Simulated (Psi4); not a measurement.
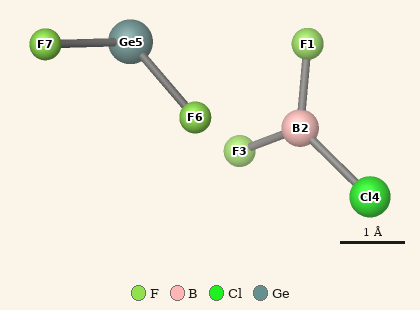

Figure 1. The input geometry (ball-and-stick view, seen at a tilt; atoms are numbered from 1 in the order of the input). Sticks mark near contacts. Bond lengths as drawn: B–Cl 1.68 Å, B–F 1.33 Å and F–Ge 1.79 to 1.86 Å.

**Interaction calculation, with input and output: GeBClF₄ (part 1 of 2)**

- system: GeBClF₄, SMILES FB(F)Cl.[F][Ge][F]
- method: SAPT0/jun-cc-pVDZ, RHF (Psi4 1.11)

The geometry comes from this level: GFN2-xTB.

## The program's output
```
Psi4 1.11 release

   => Loading Basis Set <=

    Name: JUN-CC-PVDZ
    Role: ORBITAL
    Keyword: BASIS

   => Loading Basis Set <=

    Name: JUN-CC-PVDZ
    Role: ORBITAL
    Keyword: BASIS

  //>>>>>>>>>>>>>>>>>>>>>>>>>>>>>>>>>>>//
  //              Dimer HF             //
  //<<<<<<<<<<<<<<<<<<<<<<<<<<<<<<<<<<<//

   => Loading Basis Set <=

    Name: JUN-CC-PVDZ
    Role: ORBITAL
    Keyword: BASIS

         ---------------------------------------------------------
                                   SCF
                              RHF Reference
                        1 Threads,   1525 MiB Core
         ---------------------------------------------------------

  ==> Geometry <==

    Molecular point group: c1
    Full point group: C1

    Geometry (in Angstrom), charge = 0, multiplicity = 1:

       Center              X                  Y                   Z               Mass
    ------------   -----------------  -----------------  -----------------  -----------------
         F            0.826210000000    -0.361310000000     1.357010000000    18.998403162730
         B            1.035650000000     0.642510000000     0.506640000000    11.009305360000
         F            0.023010000000     1.510580000000     0.492270000000    18.998403162730
         CL           2.507290000000     0.931120000000    -0.239630000000    34.968852682000
         GE          -1.661480000000    -0.674100000000     0.087940000000    73.921177761000
         F           -0.145340000000    -0.556910000000    -0.990760000000    18.998403162730
         F           -2.585340000000    -1.491890000000    -1.213470000000    18.998403162730

  Running in c1 symmetry.

  Rotational constants: A =      0.12502  B =      0.02272  C =      0.02152 [cm^-1]
  Rotational constants: A =   3747.97975  B =    681.14457  C =    645.02919 [MHz]
  Nuclear repulsion =  636.173859070272783

  Charge       = 0
  Multiplicity = 1
  Electrons    = 90
  Nalpha       = 45
  Nbeta        = 45

  ==> Algorithm <==

  SCF Algorithm Type is DF.
  DIIS enabled.
  MOM disabled.
  Fractional occupation disabled.
  Guess Type is SAD.
  Energy threshold   = 1.00e-08
  Density threshold  = 1.00e-08
  Integral threshold = 1.00e-12

  ==> Primary Basis <==

  Basis Set: JUN-CC-PVDZ
    Blend: JUN-CC-PVDZ
    Number of shells: 63
    Number of basis functions: 143
    Number of Cartesian functions: 151
    Spherical Harmonics?: true
    Max angular momentum: 2

   => Loading Basis Set <=

    Name: DEF2-UNIVERSAL-JKFIT
    Role: JKFIT
    Keyword: DF_BASIS_SCF

  ==> Integral Setup <==

  DFHelper Memory: AOs need 0.124 GiB; user supplied 1.118 GiB.
  SCF_SUBTYPE=INCORE selected. In-core MEM_DF algorithm will be used.
  Using in-core AOs.

  ==> MemDFJK: Density-Fitted J/K Matrices <==

    J tasked:                   Yes
    K tasked:                   Yes
    wK tasked:                   No
    Memory [MiB]:              1144
    Algorithm:                 Core
    Schwarz Cutoff:           1E-12
    Mask sparsity (%):       3.4916
    Fitting Condition:        1E-10

   => Auxiliary Basis Set <=

  Basis Set: DEF2-UNIVERSAL-JKFIT
    Blend: DEF2-UNIVERSAL-JKFIT
    Number of shells: 223
    Number of basis functions: 777
    Number of Cartesian functions: 987
    Spherical Harmonics?: true
    Max angular momentum: 5

  Minimum eigenvalue in the overlap matrix is 9.9834210438E-04.
  Reciprocal condition number of the overlap matrix is 1.2595494844E-04.
    Using symmetric orthogonalization.

  ==> Pre-Iterations <==

  SCF Guess: Superposition of Atomic Densities via on-the-fly atomic UHF (no occupation information).

   -------------------------
    Irrep   Nso     Nmo
   -------------------------
     A        143     143
   -------------------------
    Total     143     143
   -------------------------

  ==> Iterations <==

                           Total Energy        Delta E     RMS |[F,P]|

   @DF-RHF iter SAD: -2951.79478567771366   -2.95179e+03   0.00000e+00
   @DF-RHF iter   1: -2957.17392021503565   -5.37913e+00   6.97887e-03 ADIIS/DIIS
   @DF-RHF iter   2: -2957.51323079757503   -3.39311e-01   2.02824e-03 ADIIS/DIIS
   @DF-RHF iter   3: -2957.53734547331078   -2.41147e-02   5.63828e-04 ADIIS/DIIS
   @DF-RHF iter   4: -2957.53960906011253   -2.26359e-03   9.61628e-05 DIIS
   @DF-RHF iter   5: -2957.53979271459821   -1.83654e-04   2.51158e-05 DIIS
   @DF-RHF iter   6: -2957.53980352368126   -1.08091e-05   1.19686e-05 DIIS
   @DF-RHF iter   7: -2957.53980560226728   -2.07859e-06   2.52420e-06 DIIS
   @DF-RHF iter   8: -2957.53980576117783   -1.58911e-07   6.22373e-07 DIIS
   @DF-RHF iter   9: -2957.53980577141283   -1.02350e-08   2.17338e-07 DIIS
   @DF-RHF iter  10: -2957.53980577254151   -1.12868e-09   5.57984e-08 DIIS
   @DF-RHF iter  11: -2957.53980577264520   -1.03682e-10   1.70717e-08 DIIS
   @DF-RHF iter  12: -2957.53980577262428    2.09184e-11   8.52308e-09 DIIS
  Energy and wave function converged.

  ==> Post-Iterations <==

    Orbital Energies [Eh]
    ---------------------

    Doubly Occupied:

       1A   -405.396159     2A   -104.862253     3A    -52.293439
       4A    -46.381743     5A    -46.381044     6A    -46.380348
       7A    -26.353086     8A    -26.351944     9A    -26.289328
      10A    -26.281920    11A    -10.593123    12A     -8.060646
      13A     -8.057672    14A     -8.057382    15A     -7.805698
      16A     -7.310890    17A     -5.283993    18A     -5.281379
      19A     -5.277806    20A     -1.755946    21A     -1.754078
      22A     -1.750509    23A     -1.746143    24A     -1.742759
      25A     -1.688988    26A     -1.648881    27A     -1.560620
      28A     -1.537914    29A     -1.162177    30A     -0.857367
      31A     -0.794934    32A     -0.779201    33A     -0.759561
      34A     -0.746689    35A     -0.701354    36A     -0.677930
      37A     -0.656889    38A     -0.644665    39A     -0.636656
      40A     -0.617792    41A     -0.616744    42A     -0.603554
      43A     -0.510098    44A     -0.502844    45A     -0.456307

    Virtual:

      46A     -0.005871    47A      0.037450    48A      0.046354
      49A      0.057239    50A      0.062803    51A      0.072844
      52A      0.079296    53A      0.083075    54A      0.118000
      55A      0.142385    56A      0.145683    57A      0.164510
      58A      0.168557    59A      0.177096    60A      0.200450
      61A      0.237368    62A      0.248652    63A      0.262556
      64A      0.272650    65A      0.284034    66A      0.295622
      67A      0.299041    68A      0.322551    69A      0.333926
      70A      0.342217    71A      0.351105    72A      0.359288
      73A      0.370755    74A      0.389788    75A      0.411927
      76A      0.420345    77A      0.489927    78A      0.493133
      79A      0.500869    80A      0.531048    81A      0.555037
      82A      0.558637    83A      0.589144    84A      0.612486
      85A      0.621792    86A      0.659206    87A      0.661431
      88A      0.668202    89A      0.735361    90A      0.739058
      91A      0.806193    92A      0.872104    93A      0.874358
      94A      0.914431    95A      0.918786    96A      0.949084
      97A      0.970369    98A      0.980988    99A      1.081127
     100A      1.120471   101A      1.182445   102A      1.268452
     103A      1.314065   104A      1.381023   105A      1.495549
     106A      1.539800   107A      1.686415   108A      1.699707
     109A      1.736284   110A      1.745772   111A      1.762054
     112A      1.775378   113A      1.801171   114A      1.857065
     115A      1.906495   116A      1.914823   117A      1.948482
     118A      1.998267   119A      2.057055   120A      2.637577
     121A      2.705994   122A      2.726678   123A      2.986569
     124A      3.913537   125A      3.922819   126A      3.940464
     127A      3.985893   128A      3.990942   129A      3.994397
     130A      4.007341   131A      4.007739   132A      4.014632
     133A      4.022748   134A      4.034163   135A      4.035547
     136A      4.081832   137A      4.139349   138A      4.155805
     139A      4.185584   140A      4.199790   141A      4.419963
     142A      4.507585   143A      4.552795

    Final Occupation by Irrep:
              A
    DOCC [    45 ]
    NA   [    45 ]
    NB   [    45 ]

  @DF-RHF Final Energy: -2957.53980577262428

   => Energetics <=

    Nuclear Repulsion Energy =            636.1738590702727834
    One-Electron Energy =               -5388.2064240067611536
    Two-Electron Energy =                1794.4927591638643207
    Total Energy =                      -2957.5398057726242769

Computation Completed

Properties will be evaluated at   0.000000,   0.000000,   0.000000 [a0]

Properties computed using the SCF density matrix

 Multipole Moments:

 ------------------------------------------------------------------------------------
     Multipole            Electronic (a.u.)      Nuclear  (a.u.)        Total (a.u.)
 ------------------------------------------------------------------------------------

 L = 1.  Multiply by 2.5417464519 to convert [e a0] to [Debye]
 Dipole X            :         41.9960791          -42.1377179           -0.1416387
 Dipole Y            :         20.4666721          -20.0790582            0.3876139
 Dipole Z            :          4.7837006           -3.6301261            1.1535745
 Magnitude           :                                                    1.2251695

 ------------------------------------------------------------------------------------

	total time  =          7 seconds =       0.12 minutes

  //>>>>>>>>>>>>>>>>>>>>>>>>>>>>>>>>>>>//
  //            Monomer A HF           //
  //<<<<<<<<<<<<<<<<<<<<<<<<<<<<<<<<<<<//

  ==> Geometry <==

    Molecular point group: c1
    Full point group: C1

    Geometry (in Angstrom), charge = 0, multiplicity = 1:

       Center              X                  Y                   Z               Mass
    ------------   -----------------  -----------------  -----------------  -----------------
         F            0.826210000000    -0.361310000000     1.357010000000    18.998403162730
         B            1.035650000000     0.642510000000     0.506640000000    11.009305360000
         F            0.023010000000     1.510580000000     0.492270000000    18.998403162730
         CL           2.507290000000     0.931120000000    -0.239630000000    34.968852682000
      Gh(GE)         -1.661480000000    -0.674100000000     0.087940000000    73.921177761000
      Gh(F)          -0.145340000000    -0.556910000000    -0.990760000000    18.998403162730
      Gh(F)          -2.585340000000    -1.491890000000    -1.213470000000    18.998403162730

  Running in c1 symmetry.

  Rotational constants: A =      0.12502  B =      0.02272  C =      0.02152 [cm^-1]
  Rotational constants: A =   3747.97975  B =    681.14457  C =    645.02919 [MHz]
  Nuclear repulsion =  142.960243827273928

  Charge       = 0
  Multiplicity = 1
  Electrons    = 40
  Nalpha       = 20
  Nbeta        = 20

  ==> Iterations <==

                           Total Energy        Delta E     RMS |[F,P]|

   @DF-RHF iter SAD:  -682.53927869948939   -6.82539e+02   0.00000e+00
   @DF-RHF iter   1:  -683.17837242218536   -6.39094e-01   2.93808e-03 ADIIS/DIIS
   @DF-RHF iter   2:  -683.22162000617743   -4.32476e-02   1.84964e-03 ADIIS/DIIS
   @DF-RHF iter   3:  -683.24299563320517   -2.13756e-02   1.48681e-04 ADIIS/DIIS
   @DF-RHF iter   4:  -683.24346394774204   -4.68315e-04   4.21079e-05 DIIS
   @DF-RHF iter   5:  -683.24350411909825   -4.01714e-05   1.20023e-05 DIIS
   @DF-RHF iter   6:  -683.24350784148442   -3.72239e-06   2.69299e-06 DIIS
   @DF-RHF iter   7:  -683.24350802183301   -1.80349e-07   6.69589e-07 DIIS
   @DF-RHF iter   8:  -683.24350803442496   -1.25920e-08   2.00065e-07 DIIS
   @DF-RHF iter   9:  -683.24350803565517   -1.23021e-09   6.41705e-08 DIIS
   @DF-RHF iter  10:  -683.24350803573748   -8.23093e-11   2.29179e-08 DIIS
   @DF-RHF iter  11:  -683.24350803573952   -2.04636e-12   5.12264e-09 DIIS
  Energy and wave function converged.

  ==> Post-Iterations <==

    Final Occupation by Irrep:
              A
    DOCC [    20 ]
    NA   [    20 ]
    NB   [    20 ]

  @DF-RHF Final Energy:  -683.24350803573952

   => Energetics <=

    Nuclear Repulsion Energy =            142.9602438272739278
    One-Electron Energy =               -1230.9167186367280920
    Two-Electron Energy =                 404.7129667737146406
    Total Energy =                       -683.2435080357395236

Computation Completed

Properties will be evaluated at   0.000000,   0.000000,   0.000000 [a0]

Properties computed using the SCF density matrix

 Multipole Moments:

 ------------------------------------------------------------------------------------
     Multipole            Electronic (a.u.)      Nuclear  (a.u.)        Total (a.u.)
 ------------------------------------------------------------------------------------

 L = 1.  Multiply by 2.5417464519 to convert [e a0] to [Debye]
 Dipole X            :       -104.4355006          104.7761674            0.3406668
 Dipole Y            :        -55.5322085           55.5296400           -0.0025685
 Dipole Z            :        -28.8525067           28.5405526           -0.3119541
 Magnitude           :                                                    0.4619262

 ------------------------------------------------------------------------------------

	total time  =          5 seconds =       0.08 minutes

  //>>>>>>>>>>>>>>>>>>>>>>>>>>>>>>>>>>>//
  //            Monomer B HF           //
  //<<<<<<<<<<<<<<<<<<<<<<<<<<<<<<<<<<<//

  ==> Geometry <==

    Molecular point group: c1
    Full point group: C1

    Geometry (in Angstrom), charge = 0, multiplicity = 1:

       Center              X                  Y                   Z               Mass
    ------------   -----------------  -----------------  -----------------  -----------------
      Gh(F)           0.826210000000    -0.361310000000     1.357010000000    18.998403162730
      Gh(B)           1.035650000000     0.642510000000     0.506640000000    11.009305360000
      Gh(F)           0.023010000000     1.510580000000     0.492270000000    18.998403162730
      Gh(CL)          2.507290000000     0.931120000000    -0.239630000000    34.968852682000
         GE          -1.661480000000    -0.674100000000     0.087940000000    73.921177761000
         F           -0.145340000000    -0.556910000000    -0.990760000000    18.998403162730
         F           -2.585340000000    -1.491890000000    -1.213470000000    18.998403162730

  Running in c1 symmetry.

  Rotational constants: A =      0.12502  B =      0.02272  C =      0.02152 [cm^-1]
  Rotational constants: A =   3747.97975  B =    681.14457  C =    645.02919 [MHz]
  Nuclear repulsion =  183.072254852815178

  Charge       = 0
  Multiplicity = 1
  Electrons    = 50
  Nalpha       = 25
  Nbeta        = 25

  ==> Iterations <==

                           Total Energy        Delta E     RMS |[F,P]|
```

The Psi4 run behind this (7 atoms in its input) took 26 s of wall time on one thread of AMD EPYC 7R43 (Zen 3). Command: `psi4 -i job.inp -o job.out -n 1`. The host was shared with other jobs.
